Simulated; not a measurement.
# Lattice dynamics of PN (built on the sites of a database entry of SbAs)

Task: relax PN (built on the sites of a database entry of SbAs), then find its harmonic phonons.

Calculated with an electronic-structure code; DFT PBEsol, scalar-relativistic, plane waves, PAW.

The structure was built from a prototype and need not be the compound's stable phase.

### Step 1. The starting structure

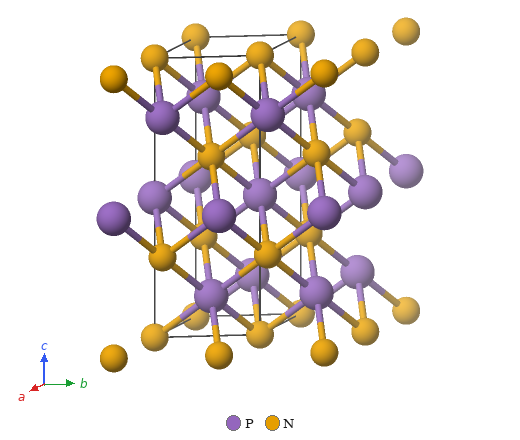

The cell as given, slightly off an axis (phosphorus purple, nitrogen orange). 2×2×1 cells are drawn. This picture shows the conventional cell, with its axes. Bonds to atoms that aren't drawn are left out. Some periodic images of atoms are drawn too.

As a file:

```
P N
1.0
     1.53520    0.88635    2.75527
    -1.53520    0.88635    2.75527
     0.00000   -1.77270    2.75527
P N
1 1
Direct
  0.50000 0.50000 0.50000
  0.00000 0.00000 0.00000
```

### Step 2. Coarse relaxation

A rough relaxation comes first, because large forces or stress need no tight tolerances yet.

Contents of input.yaml:

```yaml
crystal:
  lattice:
    - [1.5352, 0.88635, 2.75527]
    - [-1.5352, 0.88635, 2.75527]
    - [0.0, -1.7727, 2.75527]
  atoms:
    - { symbol: P, position: [0.5, 0.5, 0.5] }
    - { symbol: "N", position: [0.0, 0.0, 0.0] }
kpoints:
  mp_grid: { grid: [9, 9, 9] }
hamiltonian:
  xc: pbesol
scf:
  occupations: { method: gaussian, width: 0.1 }
output:
  forces: true
  stress: true
  eigenvalues: true
relax:
  adjacent_minimum: "off"
  f_tol: 0.05
  max_steps: 80
  cell: { stress_tol: 0.5 }
```

On the command line:

```sh
$ dft run input.yaml --threads 8 --pin off --max-ram 14336MiB --backend cpu --events-out ev --progress --plain --runs-dir out
```

Numbers of over 12 decimals in the logs are rounded to 6 here.

Log:

```text
The last accepted step is kept in <dir> (removed where the run ends without a failure and the disk answers)
Engine: dft, aarch64-unknown-linux-gnu
Pseudopotentials: kind: paw
Pseudopotential: P, paw, valence charge 5, recommended cutoff 420 eV (normal), P.paw
Pseudopotential: N, paw, valence charge 5, recommended cutoff 420 eV (normal), N.paw
Functional definition: PBEsol
  exchange = pbesol_x
[...]
--- Relaxed structure (4 steps of the walk, 4 accepted, 1 SCFs on fresh bases) ---
  F+E_penalty+E_count = -1116.65900892 eV   max|allowed force component| = 5.259e-31 eV/Å   (the final SCF, on the basis selected at the relaxed cell)
  cell:  # Å, volume = 20.0043 Å³
    - [1.523900, 0.879824, 2.486676]
    - [-1.523900, 0.879824, 2.486676]
    - [0, -1.759648, 2.486676]
  atoms:
    - { symbol: P, position: [0.500000, 0.500000, 0.500000] }
    - { symbol: N, position: [0, 0, 0] }
[key lines of the parts left out:]
SCF converged after 6 iterations
Free energy (F): -1116.659009 eV
Fermi energy:    12.725810 eV
P = ⅓ Tr σ = -0.3689 GPa (-3.689 kbar)
```

Wall time 1.4 s (8 threads of Arm Neoverse V2, shared host); peak memory 0.29 GiB.

Relaxation path:

| step | energy less that of the first step (eV) | largest force component (eV/Å) | pressure (GPa) | volume (Å³) |
| --- | --- | --- | --- | --- |
| 1 | 0.0000 | 0.0000 | -19.61 | 22.49 |
| 2 | -0.1834 | 0.0000 | -8.57 | 20.92 |
| 3 | -0.2306 | 0.0000 | 1.74 | 19.83 |
| 4 | -0.2311 | 0.0000 | -0.07 | 20.00 |
| 5* | -0.2280 | 0.0000 | -0.37 | 20.00 |

Relaxation steps marked * repeat the geometry before them on a plane-wave basis chosen anew for their cell, so energy and pressure can jump there.

Forces are held to the 12 operations that the run works with; a distortion that breaks them can't arise in this run.

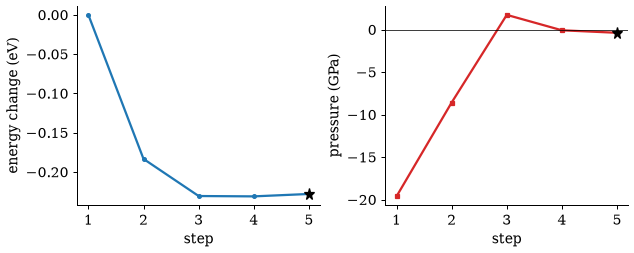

Energy and pressure along the relaxation. Stars mark steps on a basis chosen anew.

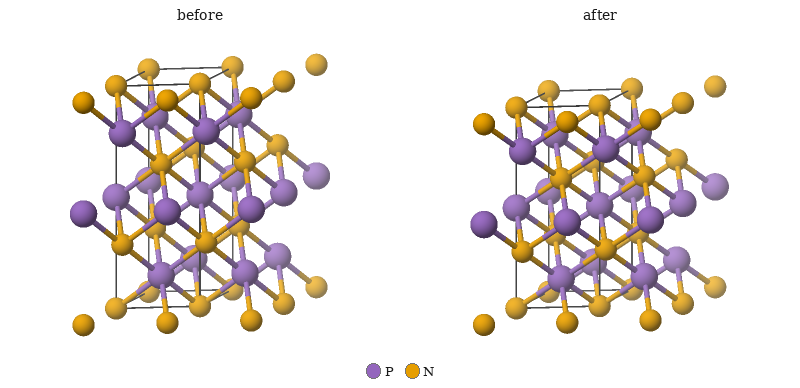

The structure before and after the relaxation, drawn at the same scale. Bonds to atoms that aren't drawn are left out.

| cell as run | before | after | change |
| --- | --- | --- | --- |
| a (Å) | 3.276 | 3.046 | -7.0 % |
| b (Å) | 3.276 | 3.046 | -7.0 % |
| c (Å) | 3.276 | 3.046 | -7.0 % |
| α (°) | 55.88 | 60.03 | +7.4 % |
| β (°) | 55.88 | 60.03 | +7.4 % |
| γ (°) | 55.88 | 60.03 | +7.4 % |
| volume (Å³/atom) | 11.25 | 10.00 | -11.1 % |

Final coordinates:

```xyz
2
Lattice="1.5239 0.8798 2.4867 -1.5239 0.8798 2.4867 0.0000 -1.7596 2.4867" Properties=species:S:1:pos:R:3 pbc="T T T"
P     0.0000    0.0000    3.7300
N     0.0000    0.0000    0.0000
```

This step gave:

```yaml
pressure: -0.3689 GPa
volume_per_atom: 10.00 Å³
gap_on_the_k_mesh: 0.3956 eV
direct_gap_on_mesh: 0.4043 eV
```

In this step the volume went from 11.25 to 10.00 Å³/atom.

### Step 3. Bringing the structure to rest

Harmonic phonons are second derivatives at a point where the forces vanish, and they are wanted at zero stress, so atoms and cell are relaxed first.

Contents of input.yaml:

```yaml
crystal:
  lattice:
    - [1.5239001245, 0.8798241471, 2.4866763527]
    - [-1.5239001245, 0.8798241471, 2.4866763527]
    - [0.0, -1.7596482942, 2.4866763527]
  atoms:
    - { symbol: P, position: [0.5, 0.5, 0.5] }
    - { symbol: "N", position: [0.0, 0.0, 0.0] }
kpoints:
  mp_grid: { grid: [12, 12, 12] }
hamiltonian:
  xc: pbesol
scf:
  occupations: { method: gaussian, width: 0.02 }
output:
  forces: true
  stress: true
  eigenvalues: true
  write_density: true
  write_potential: true
  elf: true
  volumetric_format: npy
relax:
  adjacent_minimum: "off"
  f_tol: 0.005
  max_steps: 80
  cell: { stress_tol: 0.05 }
```

Log:

```text
[...]
Crystal: 2 atoms, lattice volume = 20.004 Å³
Basis set: ecut = 420 eV, 387 PW (Γ), exchange–correlation on 48×48×48 points (8 copies of the dense FFT grid, shifted against one another)
Bands: 9, of which v1, the nominal top of the filled ones, is band 5 counted from 1 (4 counted from 0)
Symmetry: 12 space group operations
[...]
k-points: 189 of 1728
[...]
SCF iter   1: F=—  HF=-1116.655460 eV  |F-HF|=—  |Δ(HF+E_count)|=         —  Δρ=1.17e-2  dr2=2.71e-2  ethr=1.77e-3  ⟨swp⟩=6.2  Hψ=13527  notcnv=0
[...]
SCF iter   6: F=-1116.649000 eV  HF=-1116.649000 eV  |F-HF|=4.55e-12  |Δ(HF+E_count)|=  5.32e-10  Δρ=2.46e-7  dr2=4.89e-12  ethr=2.59e-11  ⟨swp⟩=4.5  Hψ=7907  notcnv=0
SCF 1 converged in 6 iterations: F = -1116.649000 eV  dr2 = 4.89e-12
[...]
relax step   1: F+E_penalty+E_count = -1116.64900013 eV  Δ(F+E_penalty+E_count) = +0.000e0 eV  max|allowed force component| = 4.207e-30 eV/Å  Δτ_max = 0.0000 Å  P = -0.213 GPa  Ω = 20.004 Å³  (6 SCF iters, accepted)
Crystal: 2 atoms, lattice volume = 19.990 Å³
[...]
SCF iter   6: F=-1116.649057 eV  HF=-1116.649057 eV  |F-HF|=2.27e-13  |Δ(HF+E_count)|=  6.82e-13  Δρ=6.53e-9  dr2=9.20e-15  ethr=1.00e-12  ⟨swp⟩=3.4  Hψ=6163  notcnv=0
SCF 2 converged in 6 iterations: F = -1116.649057 eV  dr2 = 9.20e-15
relax step   2: F+E_penalty+E_count = -1116.64905749 eV  Δ(F+E_penalty+E_count) = -5.735e-5 eV  max|allowed force component| = 4.240e-30 eV/Å  Δτ_max = 0.0000 Å  P = -0.068 GPa  Ω = 19.990 Å³  energy of the carried Pulay correction = +4.061e-5 eV  (6 SCF iters, dr2 threshold 1.72e-7 eV, accepted)
Crystal: 2 atoms, lattice volume = 19.983 Å³
[...]
SCF iter   7: F=-1116.649078 eV  HF=-1116.649078 eV  |F-HF|=2.27e-13  |Δ(HF+E_count)|=    0.00e0  Δρ=1.86e-10  dr2=4.21e-18  ethr=1.00e-12  ⟨swp⟩=2.2  Hψ=5125  notcnv=0
SCF 3 converged in 7 iterations: F = -1116.649078 eV  dr2 = 4.21e-18
relax step   3: F+E_penalty+E_count = -1116.64907819 eV  Δ(F+E_penalty+E_count) = -2.070e-5 eV  max|allowed force component| = 7.231e-31 eV/Å  Δτ_max = 0.0000 Å  P = +0.000 GPa  Ω = 19.983 Å³  energy of the carried Pulay correction = +5.978e-5 eV  (7 SCF iters, accepted)
[...]
SCF iter   7: F=-1116.649034 eV  HF=-1116.649034 eV  |F-HF|=2.27e-13  |Δ(HF+E_count)|=  2.27e-13  Δρ=5.46e-11  dr2=3.18e-19  ethr=1.00e-12  ⟨swp⟩=1.0  Hψ=4158  notcnv=0
SCF 4 converged in 7 iterations: F = -1116.649034 eV  dr2 = 3.18e-19
relax step   4: F+E_penalty+E_count = -1116.64903429 eV  Δ(F+E_penalty+E_count) = +4.389e-5 eV  max|allowed force component| = 1.906e-30 eV/Å  Δτ_max = 0.0000 Å  P = -0.005 GPa  Ω = 19.983 Å³  stress off target by 6.21e-3 GPa  SCF on the basis re-selected at this cell (its energy is not comparable with the rows above)  (7 SCF iters)
[...]
SCF converged after 7 iterations
Free energy (F): -1116.649034 eV
[...]
Internal energy: -1116.649034 eV  (E = F + TS)
E sigma→0 (E₀):  -1116.649034 eV
Fermi energy:    12.717945 eV
[...]
--- Stress (GPa, compression-positive) ---
       -0.006210      -0.000000       0.000000
       -0.000000      -0.006210      -0.000000
       -0.000000      -0.000000      -0.001713
  P = ⅓ Tr σ = -0.0047 GPa (-0.047 kbar)
--- Band table (eV; the first three rows and the last of 189) ---
[...]
--- Relaxed structure (3 steps of the walk, 3 accepted, 1 SCFs on fresh bases) ---
[...]
cell:  # Å, volume = 19.9834 Å³
    - [1.523006, 0.879308, 2.487003]
    - [-1.523006, 0.879308, 2.487003]
    - [0, -1.758616, 2.487003]
  atoms:
    - { symbol: P, position: [0.5, 0.5, 0.5] }
    - { symbol: N, position: [0, 0, 0] }
```

Wall time 1.8 s (8 threads); peak memory 0.33 GiB; 11 s of CPU time.

Little changed from the start: no atom moved by 0.005 Å and no cell edge by 0.1 %.

This step gave:

```
pressure           : -0.004711 GPa
gap on the k-mesh  : 0.1887 eV
volume per atom    : 9.992 Å³
direct gap on mesh : 0.4740 eV
```

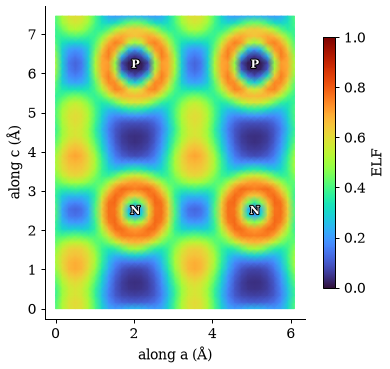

ELF in the ac plane of the conventional cell at fractional y = 0.333, with atoms of P and N within 0.2 Å of it. It is the smooth field of the valence electrons, not physical close to the nuclei.

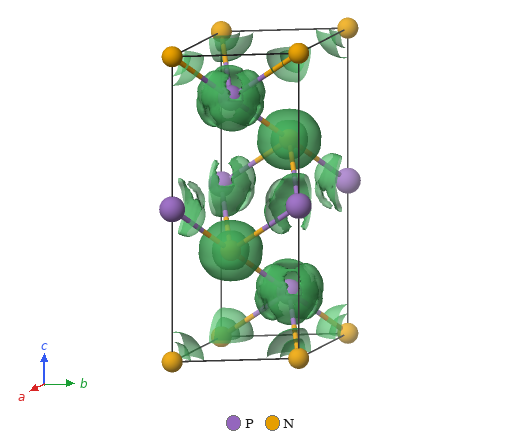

Surface of ELF = 0.72. Bonds to atoms that aren't drawn are left out.

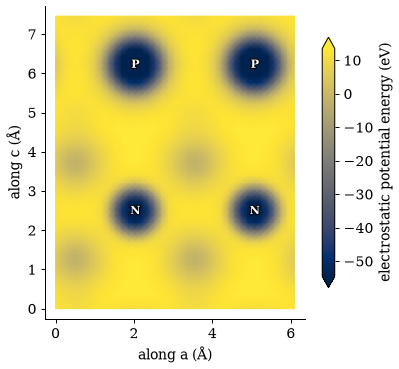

Electrostatic potential energy in the ac plane of the conventional cell at fractional y = 0.333, with atoms of P and N within 0.2 Å of it. With pseudopotentials it is smooth inside the atoms' cores, unlike the true potential.

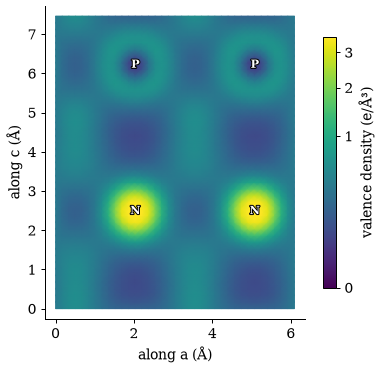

Valence density in the ac plane of the conventional cell at fractional y = 0.333, with atoms of P and N within 0.2 Å of it. It is the smooth field of the valence electrons, not physical close to the nuclei. The colour scale is stretched toward low values.

In this step the volume went from 10.00 to 9.99 Å³/atom.

### Step 4. Relaxing to small forces for the phonons

Phonons need a cell at rest on their own settings, so the relaxation is repeated with tight tolerances on forces and stress on the k mesh and occupations of the first response run.

input.yaml, the sections that differ from step 3:

```yaml
crystal:
  lattice:
    - [1.5230062315, 0.8793080578, 2.487002787]
    - [-1.5230062315, 0.8793080578, 2.487002787]
    - [0.0, -1.7586161155, 2.487002787]
  atoms:
    - { symbol: P, position: [0.5, 0.5, 0.5] }
    - { symbol: "N", position: [0.0, 0.0, 0.0] }
output:
  forces: true
  stress: true
  eigenvalues: true
relax:
  adjacent_minimum: "off"
  f_tol: 0.001
  max_steps: 60
  cell: { stress_tol: 0.01 }
# kpoints, hamiltonian, scf: as in step 3
```

Log:

```text
[...]
P = ⅓ Tr σ = -0.0047 GPa (-0.047 kbar)
--- Band table (eV; the first three rows and the last of 189) ---
[...]
--- Relaxed structure (1 steps of the walk, 1 accepted, 1 SCFs on fresh bases) ---
[...]
cell:  # Å, volume = 19.9834 Å³
    - [1.523006, 0.879308, 2.487003]
    - [-1.523006, 0.879308, 2.487003]
    - [0.0, -1.758616, 2.487003]
  atoms:
    - { symbol: P, position: [0.5, 0.5, 0.5] }
    - { symbol: N, position: [0.0, 0.0, 0.0] }
[key lines of the parts left out:]
SCF converged after 7 iterations
Free energy (F): -1116.649034 eV
Fermi energy:    12.717945 eV
```

Wall time 0.99 s (8 threads); peak memory 0.33 GiB.

Little changed from the start: no atom moved by 0.005 Å and no cell edge by 0.1 %.

The forces vanish by symmetry and the pressure is -0.005 GPa, within the tolerances set. The cell now holds 9.99 Å³/atom. Within 0.01 Å the structure now has space group Fm-3m, not the R-3m of the start.

### Step 5. Zone-centre response

The zone centre comes first: it holds the modes that light can see, as far as symmetry allows. No field response is asked.

input.yaml, as its differences from that of step 4:

```diff
@@ -15,9 +15,4 @@
 output:
-  forces: true
-  stress: true
   eigenvalues: true
-relax:
-  adjacent_minimum: "off"
-  f_tol: 0.001
-  max_steps: 60
-  cell: { stress_tol: 0.01 }
+phonons:
+  method: dfpt
```

Log:

```text
[...]
Crystal: 2 atoms, lattice volume = 19.983 Å³
Basis set: ecut = 420 eV, 387 PW (Γ), exchange–correlation on 48×48×48 points (8 copies of the dense FFT grid, shifted against one another)
Bands: 9, of which v1, the nominal top of the filled ones, is band 5 counted from 1 (4 counted from 0)
Symmetry: 12 space group operations
k-points: 476 of 1728 (irreducible under 2 space group operations, time reversal used)
[...]
SCF iter   1: F=—  HF=-1116.655489 eV  |F-HF|=—  |Δ(HF+E_count)|=         —  Δρ=1.17e-2  dr2=2.71e-2  ethr=1.77e-3  ⟨swp⟩=6.3  Hψ=34254  notcnv=0
[...]
SCF iter   6: F=-1116.649034 eV  HF=-1116.649034 eV  |F-HF|=3.87e-12  |Δ(HF+E_count)|=  6.28e-10  Δρ=2.39e-7  dr2=4.70e-12  ethr=1.00e-12  ⟨swp⟩=4.4  Hψ=19892  notcnv=0
SCF 1 converged in 6 iterations: F = -1116.649034 eV  dr2 = 4.70e-12
[...]
DFPT response loops at Γ: preconditioner auto → none (the input reference at scf.mixing.eps_inf says where Resta's filter doesn't serve); β = 0.50; Broyden in place of MSR1
SCF converged after 6 iterations
Free energy (F): -1116.649034 eV
[...]
Internal energy: -1116.649034 eV  (E = F + TS)
E sigma→0 (E₀):  -1116.649034 eV
Fermi energy:    12.717945 eV
[...]
--- Band table (eV; the first three rows and the last of 476) ---
[...]
--- Phonons (Γ-DFPT): 4 representative perturbations + reference, on 476 of 1728 k-points (Σ response iterations 11) ---
  k mesh reduced under 2 symmetry operations, with k and −k counted as one. Each operation leaves every solved perturbation unchanged. A smaller set is not used because it would not reduce the number of displacements times k-points to solve
  ASR residual: 1.389e-4 → 0.000e0 eV/Å²; symmetrization residual: 1.932e-6 eV/Å²
  ASR residual per site (eV/Å²): 1.39e-4 5.61e-5
  Γ frequencies (cm⁻¹): -544.92 -544.92 -544.89 0.00 0.00 0.00
  non-analytic LO–TO correction: not included (Born effective charges unavailable; polar crystals: no LO–TO splitting at Γ)
```

Elapsed: 4.7 s, on 8 threads; peak memory 0.52 GiB.

Reading the cycles: dr2 is the Hartree energy of the density residual (eV), the measure of convergence; HF is the Harris–Foulkes estimate of the energy, which meets the free energy F at convergence.

Numbers from this step:

* sum-rule residual before enforcement: 1.39e-4 eV/Å²
* point group: -3m
* highest optical mode at the zone centre (no LO-TO term): -544.9 cm⁻¹
* lowest optical zone-centre mode: -544.9 cm⁻¹

Without the LO-TO term. Patterns of degenerate modes are one choice out of their space. The modes at Γ (shares of kinetic energy by element, %) (negative means imaginary):

| mode | frequency (cm⁻¹) | symmetry | P % | N % |
| --- | --- | --- | --- | --- |
| 1 | -544.9 | T1u | 31 | 69 |
| 2 | -544.9 | T1u | 31 | 69 |
| 3 | -544.9 | T1u | 31 | 69 |
| 4 | 0.0 | acoustic | 69 | 31 |
| 5 | 0.0 | acoustic | 69 | 31 |
| 6 | 0.0 | acoustic | 69 | 31 |

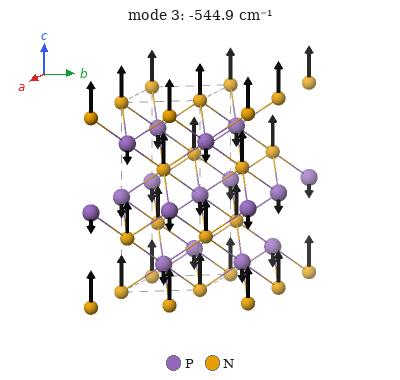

Displacement patterns of mode 3 at Γ; arrows are exaggerated. Bonds to atoms that aren't drawn are left out. 2×2×1 conventional cells are drawn. Some periodic images of atoms are drawn too.

Before it was imposed, the acoustic sum rule was missed by 1.4e-4 eV/Å². Small misses are needed for a sound result but don't prove that mesh and cutoff are converged. The lowest optical mode is imaginary, 544.9i cm⁻¹, so the energy falls along it.

[end of part 1 of 2]

[Logs are printed without paths, hosts, clocks, repeated set-up lines and the standing remarks that a program may print on its own settings, such as how far it seeks lower states.]

[Hosts, paths, dates, database ids (printed as entryN), source tags and the programs' standing remarks are cut or masked in the printed files.]
